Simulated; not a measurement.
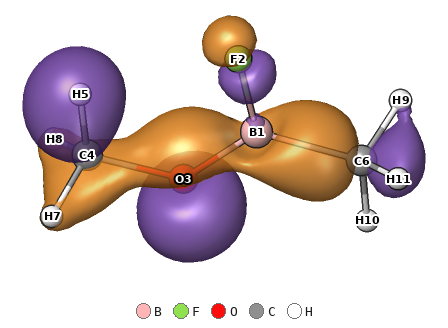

The picture shows: C$_{2}$H$_{6}$BFO. The HOMO−1 at ±0.15 Å⁻³ᐟ² (orange and purple are the two phases), seen at an oblique angle.

The reactant side of a reaction path; geometry: PBE0-D4/def2-TZVP.

Level of theory: RKS PBE0-D4/def2-TZVPP.

Input file:

```
crystal:
  periodic: [false, false, false]
  atoms:
    - {symbol: B, position_ang: [-0.405816, -0.352190, -0.045031]}
    - {symbol: F, position_ang: [-1.428080, 0.077193, -0.802324]}
    - {symbol: O, position_ang: [0.661955, 0.449657, 0.134077]}
    - {symbol: C, position_ang: [0.767268, 1.738686, -0.440635]}
    - {symbol: H, position_ang: [-0.120309, 2.003046, -1.017629]}
    - {symbol: C, position_ang: [-0.477914, -1.767081, 0.609436]}
    - {symbol: H, position_ang: [1.642229, 1.761288, -1.092958]}
    - {symbol: H, position_ang: [0.908511, 2.466909, 0.360033]}
    - {symbol: H, position_ang: [-1.356017, -1.841472, 1.258165]}
    - {symbol: H, position_ang: [0.410189, -2.000029, 1.196234]}
    - {symbol: H, position_ang: [-0.602016, -2.536006, -0.159170]}
basis:
  gaussian: {orbitals: def2-TZVPP}
hamiltonian: {xc: pbe0, dispersion: d4}
output: {orbitals: {seedname: orbitals}}
```

Command:

```sh
dft run in.yaml --threads 4 --pin off --events-out ev --progress --plain --max-ram 9574MiB
```

What is the character of this orbital?

Answer. It lies mainly on O3 (about 45 %), C4 (about 15 %), C6 (about 10 %), H5 (about 10 %) and B1 (about 10 %). Its energy is −9.42 eV.

The PBE0-D4/def2-TZVPP run behind this (11 atoms in its input) took 2.2 s (wall time) on 4 threads of Arm Neoverse V1. The host was shared, and the program was a development build.
